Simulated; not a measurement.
# GaP: single-point calculation

The run: single-point calculation of GaP (2 atoms in the cell). Method and program: density functional or hybrid calculation with the settings of its input, plane waves.

The structure was built on a prototype by a generator. The geometry comes from this level: r2SCAN.

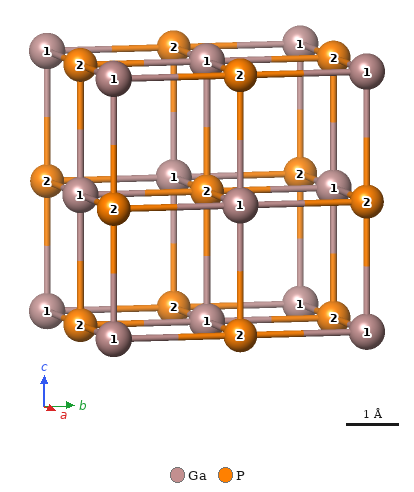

*The structure as given in the input (ball-and-stick view of the cell 4 times as large as that of the calculation, set on its symmetry axes, seen slightly off an axis; atoms are numbered from 1 in the order of the input).*

Near neighbours in the crystal (not all of them lie inside the picture): Ga has 6 P at 2.56 Å; P has 6 Ga at 2.56 Å.

The input:
```yaml
crystal:
  lattice:
    - [0.0, 2.5585352627, 2.5585352627]
    - [2.5585352627, 0.0, 2.5585352627]
    - [2.5585352627, 2.5585352627, 0.0]
  atoms:
    - { symbol: Ga, position: [0.0, 0.0, 0.0] }
    - { symbol: P, position: [0.5, 0.5, 0.5] }
kpoints:
  mp_grid: { grid: [4, 4, 4] }
hamiltonian:
  xc: { exchange: pbe, correlation: pbe, exx: { coeff: 1.5, omega: 0.5 } }
scf:
  occupations: { method: fermi_dirac, width: 0.02 }
  n_extra_bands: 4
output:
  forces: true
  stress: true
  eigenvalues: true
```

Run on 4 CPU threads, shared host.

Launch command:
```bash
dft run input.yaml --threads 4 --pin off --max-ram 3686MiB --backend cpu --events-out ev --progress --plain --runs-dir out
```

Log:
```
Error: invalid value for `hamiltonian.xc.exx.coeff`: must be finite and in (0, 1]; got 1.5
```

Outcome:

```tsv
quantity	value
outcome	refused by the program
space group (tolerance 0.01 Å)	Fm-3m (225)
```

What went wrong:

Some settings of this run were drawn to be unusual or wrong. The program refused the input: “invalid value for `hamiltonian.xc.exx.coeff`: must be finite and in (0, 1]; got 1.5”

Run time: the run behind this (2 atoms in its input) lasted 0.04 s of wall time on 4 threads (processor not recorded). The program was a development build.
